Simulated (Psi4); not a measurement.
## CuH2OF: single-point calculation

The run: single-point calculation of CuH2OF. Method and program: SCS(N)-MP2/6-31G**, RHF (Psi4 1.11).

The run did not end well. The geometry comes from this level: PBE0-D4/def2-TZVP.

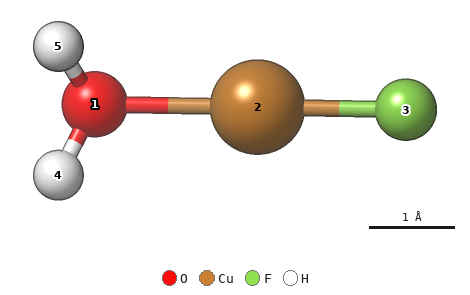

**Figure 1.** The structure (ball-and-stick view, seen at a tilt; atoms are numbered from 1 in the order of the input). Sticks mark near contacts. Bond lengths as drawn: Cu–F 1.75 Å, Cu–O 1.93 Å and H–O 0.96 Å.

Input file (calc.inp):
```
memory 1.6 GB

molecule mol {
  0 1
  O     -1.47889967     0.48244708    -0.96772875
  Cu     1.39745247    -1.06920704     0.62984572
  F      4.01869158    -2.48574574     2.08493483
  H     -2.77430692     1.02158594     0.19048439
  H     -1.06864012     1.91145798    -2.01614880
  units au
  no_reorient
  no_com
}

set globals {
  basis 6-31G**
  scf_type df
  num_frozen_docc 25
}

energy('scs(n)-mp2')
print_variables()
```

Hardware: 1 thread of Intel Xeon (Granite Rapids), 16 GiB of memory available, shared host.

Launch command:
```bash
psi4 -n 1 calc.inp calc.out
```

Log:
```
Psi4 1.11 release

   => Loading Basis Set <=

    Name: 6-31G**
    Role: ORBITAL
    Keyword: BASIS

         ---------------------------------------------------------
                                   SCF
                              RHF Reference
                        1 Threads,   1525 MiB Core
         ---------------------------------------------------------

  ==> Geometry <==

    Molecular point group: c1
    Full point group: C1

    Geometry (in Bohr), charge = 0, multiplicity = 1:

       Center              X                  Y                   Z               Mass
    ------------   -----------------  -----------------  -----------------  -----------------
         O           -1.478899670000     0.482447080000    -0.967728750000    15.994914619570
         CU           1.397452470000    -1.069207040000     0.629845720000    62.929597720000
         F            4.018691580000    -2.485745740000     2.084934830000    18.998403162730
         H           -2.774306920000     1.021585940000     0.190484390000     1.007825032230
         H           -1.068640120000     1.911457980000    -2.016148800000     1.007825032230

  Running in c1 symmetry.

  Rotational constants: A =      5.68973  B =      0.07603  C =      0.07584 [cm^-1]
  Rotational constants: A = 170573.82071  B =   2279.36018  C =   2273.66651 [MHz]
  Nuclear repulsion =  176.639358664452089

  Charge       = 0
  Multiplicity = 1
  Electrons    = 48
  Nalpha       = 24
  Nbeta        = 24

  ==> Algorithm <==

  SCF Algorithm Type is DF.
  DIIS enabled.
  MOM disabled.
  Fractional occupation disabled.
  Guess Type is SAD.
  Energy threshold   = 1.00e-08
  Density threshold  = 1.00e-08
  Integral threshold = 1.00e-12

  ==> Primary Basis <==

  Basis Set: 6-31G**
    Blend: 6-31G**
    Number of shells: 30
    Number of basis functions: 79
    Number of Cartesian functions: 79
    Spherical Harmonics?: false
    Max angular momentum: 3

   => Loading Basis Set <=

    Name: (6-31G** AUX)
    Role: JKFIT
    Keyword: DF_BASIS_SCF

  ==> Integral Setup <==

  DFHelper Memory: AOs need 0.033 GiB; user supplied 1.118 GiB.
  SCF_SUBTYPE=INCORE selected. In-core MEM_DF algorithm will be used.
  Using in-core AOs.

  ==> MemDFJK: Density-Fitted J/K Matrices <==

    J tasked:                   Yes
    K tasked:                   Yes
    wK tasked:                   No
    Memory [MiB]:              1144
    Algorithm:                 Core
    Schwarz Cutoff:           1E-12
    Mask sparsity (%):       2.0189
    Fitting Condition:        1E-10

   => Auxiliary Basis Set <=

  Basis Set: (6-31G** AUX)
    Blend: CC-PVDZ-JKFIT + DEF2-UNIVERSAL-JKFIT
    Number of shells: 124
    Number of basis functions: 589
    Number of Cartesian functions: 589
    Spherical Harmonics?: false
    Max angular momentum: 6

  Minimum eigenvalue in the overlap matrix is 1.1951458346E-03.
  Reciprocal condition number of the overlap matrix is 2.1103181649E-04.
    Using symmetric orthogonalization.

  ==> Pre-Iterations <==

  SCF Guess: Superposition of Atomic Densities via on-the-fly atomic UHF (no occupation information).

   -------------------------
    Irrep   Nso     Nmo
   -------------------------
     A         79      79
   -------------------------
    Total      79      79
   -------------------------

  ==> Iterations <==

                           Total Energy        Delta E     RMS |[F,P]|

   @DF-RHF iter SAD: -1810.40417417977142   -1.81040e+03   0.00000e+00
   @DF-RHF iter   1: -1811.90235375173506   -1.49818e+00   4.07656e-02 ADIIS/DIIS
   @DF-RHF iter   2: -1777.31740787457693    3.45849e+01   8.41428e-02 ADIIS/DIIS
   @DF-RHF iter   3: -1813.98788166811278   -3.66705e+01   1.04693e-02 ADIIS/DIIS
   @DF-RHF iter   4: -1814.11365312300109   -1.25771e-01   2.15750e-03 ADIIS/DIIS
   @DF-RHF iter   5: -1814.12464975390048   -1.09966e-02   4.36605e-04 ADIIS/DIIS
   @DF-RHF iter   6: -1814.12645597640017   -1.80622e-03   3.15659e-04 ADIIS/DIIS
   @DF-RHF iter   7: -1814.12692254963167   -4.66573e-04   2.88000e-04 ADIIS/DIIS
   @DF-RHF iter   8: -1814.12717981900050   -2.57269e-04   1.37796e-04 ADIIS/DIIS
   @DF-RHF iter   9: -1814.12723956303785   -5.97440e-05   2.04689e-05 DIIS
   @DF-RHF iter  10: -1814.12724046575181   -9.02714e-07   7.84576e-06 DIIS
   @DF-RHF iter  11: -1814.12724067456361   -2.08812e-07   4.00884e-06 DIIS
   @DF-RHF iter  12: -1814.12724073819231   -6.36287e-08   5.46685e-07 DIIS
   @DF-RHF iter  13: -1814.12724074095831   -2.76600e-09   2.08607e-07 DIIS
   @DF-RHF iter  14: -1814.12724074129846   -3.40151e-10   8.83726e-08 DIIS
   @DF-RHF iter  15: -1814.12724074145899   -1.60526e-10   4.51209e-08 DIIS
   @DF-RHF iter  16: -1814.12724074150424   -4.52474e-11   1.11746e-08 DIIS
   @DF-RHF iter  17: -1814.12724074150697   -2.72848e-12   1.68896e-09 DIIS
  Energy and wave function converged.

  ==> Post-Iterations <==

    Orbital Energies [Eh]
    ---------------------

    Doubly Occupied:

       1A   -328.764729     2A    -40.821291     3A    -35.622672
       4A    -35.620916     5A    -35.620530     6A    -26.105884
       7A    -20.678387     8A     -5.000648     9A     -3.317995
      10A     -3.308312    11A     -3.307713    12A     -1.454664
      13A     -1.363578    14A     -0.819595    15A     -0.707206
      16A     -0.626491    17A     -0.506725    18A     -0.504909
      19A     -0.494432    20A     -0.460948    21A     -0.460893
      22A     -0.424634    23A     -0.423260    24A     -0.326353

    Virtual:

      25A      0.074430    26A      0.103885    27A      0.112501
      28A      0.170041    29A      0.242508    30A      0.263953
      31A      0.380236    32A      0.381256    33A      0.389134
      34A      0.622361    35A      0.951627    36A      1.017613
      37A      1.100906    38A      1.218449    39A      1.268262
      40A      1.422274    41A      1.461009    42A      1.525352
      43A      1.635435    44A      1.656579    45A      1.658457
      46A      1.699480    47A      1.727594    48A      1.741465
      49A      1.748405    50A      2.019297    51A      2.119270
      52A      2.121839    53A      2.202647    54A      2.266169
      55A      2.266183    56A      2.403683    57A      2.428035
      58A      2.483899    59A      2.491105    60A      2.641704
      61A      2.647167    62A      2.678213    63A      2.700426
      64A      2.768479    65A      2.768509    66A      2.788617
      67A      2.810909    68A      2.900720    69A      2.973855
      70A      3.167271    71A      3.235585    72A      3.304061
      73A      3.400606    74A      3.684253    75A      3.829077
      76A      4.025836    77A      4.217563    78A      4.635128
      79A     40.624819

    Final Occupation by Irrep:
              A
    DOCC [    24 ]
    NA   [    24 ]
    NB   [    24 ]

  @DF-RHF Final Energy: -1814.12724074150697

   => Energetics <=

    Nuclear Repulsion Energy =            176.6393586644520894
    One-Electron Energy =               -2888.0476726425931702
    Two-Electron Energy =                 897.2810732366338016
    Total Energy =                      -1814.1272407415071939

Computation Completed

Properties will be evaluated at   0.000000,   0.000000,   0.000000 [a0]

Properties computed using the SCF density matrix

 Multipole Moments:

 ------------------------------------------------------------------------------------
     Multipole            Electronic (a.u.)      Nuclear  (a.u.)        Total (a.u.)
 ------------------------------------------------------------------------------------

 L = 1.  Multiply by 2.5417464519 to convert [e a0] to [Debye]
 Dipole X            :        -63.5233541           61.0202015           -2.5031527
 Dipole Y            :         48.5151254          -46.5860953            1.9290301
 Dipole Z            :        -28.6193887           27.4624449           -1.1569438
 Magnitude           :                                                    3.3653305

 ------------------------------------------------------------------------------------

	total time  =          1 seconds =       0.02 minutes
 MINTS: Wrapper to libmints.

   Calculation information:
      Number of threads:                 1
      Number of atoms:                   5
      Number of AO shells:              30
      Number of SO shells:              30
      Number of primitives:             83
      Number of atomic orbitals:        79
      Number of basis functions:        79

      Number of irreps:                  1
      Integral cutoff                 1.00e-12
      Number of functions per irrep: [  79 ]

 OEINTS: Overlap, kinetic, potential, dipole, and quadrupole integrals
         stored in file 35.

      Computing two-electron integrals...done
      Computed 4219295 non-zero two-electron integrals.
        Stored in file 33.

  Module OCC Options:
  ----------------------------------------------------------------------------
  ACTIVE                        => (empty)
  BASIS_RELATIVISTIC            => (empty)
  BENCH                         => (empty)
  CACHELEVEL                    => (empty)
  CCL_ENERGY                    => (empty)
  CC_MAXITER                    => (empty)
  CC_TYPE                       => (empty)
  CEPA_OS_SCALE                 => (empty)
  CEPA_SOS_SCALE                => (empty)
  CEPA_SS_SCALE                 => (empty)
  CEPA_TYPE                     => (empty)
  CI_TYPE                       => (empty)
  CUBEPROP_BASIS_FUNCTIONS      => (empty)
  CUBEPROP_FILEPATH             => (empty)
  CUBEPROP_ISOCONTOUR_THRESHOLD => (empty)
  CUBEPROP_ORBITALS             => (empty)
  CUBEPROP_TASKS                => (empty)
  CUBIC_BASIS_TOLERANCE         => (empty)
  CUBIC_BLOCK_MAX_POINTS        => (empty)
  CUBIC_GRID_OVERAGE            => (empty)
  CUBIC_GRID_SPACING            => (empty)
  CUTOFF                        => (empty)
  DDX                           => (empty)
  DEBUG                         => (empty)
  DERTYPE                       => (empty)
  DF_BASIS_CC                   => (empty)
  DIE_IF_NOT_CONVERGED          => (empty)
  DIIS_MAX_VECS                 => (empty)
  DIIS_MIN_VECS                 => (empty)
  DKH_ORDER                     => (empty)
  DOCC                          => (empty)
  DO_DIIS                       => (empty)
  DO_LEVEL_SHIFT                => (empty)
  DO_SCS                        => (empty)
  DO_SOS                        => (empty)
  E3_SCALE                      => (empty)
  EA_POLES                      => (empty)
  EKT_EA                        => (empty)
  EKT_IP                        => (empty)
  EP_EA_POLES                   => (empty)
  EP_IP_POLES                   => (empty)
  EP_MAXITER                    => (empty)
  EXTERNAL_POTENTIAL_SYMMETRY   => (empty)
  E_CONVERGENCE                 => 1e-06           !
  FREEZE_CORE                   => (empty)
  FREEZE_CORE_POLICY            => (empty)
  FROZEN_DOCC                   => (empty)
  FROZEN_UOCC                   => (empty)
  INTEGRAL_PACKAGE              => (empty)
  IP_POLES                      => (empty)
  LEVEL_SHIFT                   => (empty)
  LITERAL_CFOUR                 => (empty)
  LS_THC_BASIS_TOLERANCE        => (empty)
  LS_THC_DF                     => (empty)
  LS_THC_PRUNING_SCHEME         => (empty)
  LS_THC_RADIAL_POINTS          => (empty)
  LS_THC_SPHERICAL_POINTS       => (empty)
  LS_THC_S_EPSILON              => (empty)
  LS_THC_WEIGHTS_TOLERANCE      => (empty)
  MAT_NUM_COLUMN_PRINT          => (empty)
  MAX_MOGRAD_CONVERGENCE        => (empty)
  MAX_RADIAL_MOMENT             => (empty)
  MBIS_D_CONVERGENCE            => (empty)
  MBIS_MAXITER                  => (empty)
  MBIS_PRUNING_SCHEME           => (empty)
  MBIS_RADIAL_POINTS            => (empty)
  MBIS_SPHERICAL_POINTS         => (empty)
  MOGRAD_DAMPING                => (empty)
  MOLDEN_WITH_VIRTUAL           => (empty)
  MO_MAXITER                    => (empty)
  MO_READ                       => (empty)
  MO_STEP_MAX                   => (empty)
  MO_WRITE                      => (empty)
  MP2_OS_SCALE                  => (empty)
  MP2_SOS_SCALE                 => (empty)
  MP2_SOS_SCALE2                => (empty)
  MP2_SS_SCALE                  => (empty)
  MP2_TYPE                      => (empty)
  MP_TYPE                       => (empty)
  NAT_ORBS                      => (empty)
  NUM_FROZEN_DOCC               => 25              !
  NUM_FROZEN_UOCC               => (empty)
  NUM_GPUS                      => (empty)
  OCC_ORBS_PRINT                => (empty)
  OEPROP                        => (empty)
  OPT_METHOD                    => (empty)
  ORBITAL_OPTIMIZER_PACKAGE     => (empty)
  ORB_OPT                       => FALSE           !
  ORB_RESP_SOLVER               => (empty)
  ORTH_TYPE                     => (empty)
  OS_SCALE                      => (empty)
  PARENT_SYMMETRY               => (empty)
  PCG_BETA_TYPE                 => (empty)
  PCG_CONVERGENCE               => (empty)
  PCG_MAXITER                   => (empty)
  PCM                           => (empty)
  PE                            => (empty)
  PRINT                         => (empty)
  PRINT_NOONS                   => (empty)
  PROPERTIES                    => (empty)
  PROPERTIES_ORIGIN             => (empty)
  PUREAM                        => (empty)
  QC_MODULE                     => (empty)
  RAS1                          => (empty)
  RAS2                          => (empty)
  RAS3                          => (empty)
  RAS4                          => (empty)
  RELATIVISTIC                  => (empty)
  RELAXED                       => (empty)
  REMP_A                        => (empty)
  RESTRICTED_DOCC               => (empty)
  RESTRICTED_UOCC               => (empty)
  RMS_MOGRAD_CONVERGENCE        => (empty)
  R_CONVERGENCE                 => (empty)
  SCF_TYPE                      => DF              !
  SCREENING                     => (empty)
  SCS_TYPE                      => (empty)
  SOCC                          => (empty)
  SOS_TYPE                      => (empty)
  SPIN_SCALE_TYPE               => SCSN            !
  SS_SCALE                      => (empty)
  SYMMETRIZE                    => (empty)
  TPDM_ABCD_TYPE                => (empty)
  WFN                           => (empty)
  WFN_TYPE                      => OMP2            !
  WRITER_FILE_LABEL             => (empty)
  ZORA_BASIS_TOLERANCE          => (empty)
  ZORA_NR_DEBUG                 => (empty)
  ZORA_PRUNING_SCHEME           => (empty)
  ZORA_RADIAL_POINTS            => (empty)
  ZORA_SPHERICAL_POINTS         => (empty)

 ==============================================================================
 ==============================================================================
 ==============================================================================

                             MP2

 ==============================================================================
 ==============================================================================
 ==============================================================================
```

What the run reported:

| quantity | value |
| --- | --- |
| outcome | ended with an error |
| wall time | 2.1 s |
| peak memory | 0.23 GiB |

Some settings of this run were drawn to be unusual or wrong (num_frozen_docc set to 25). The run ended with an error.
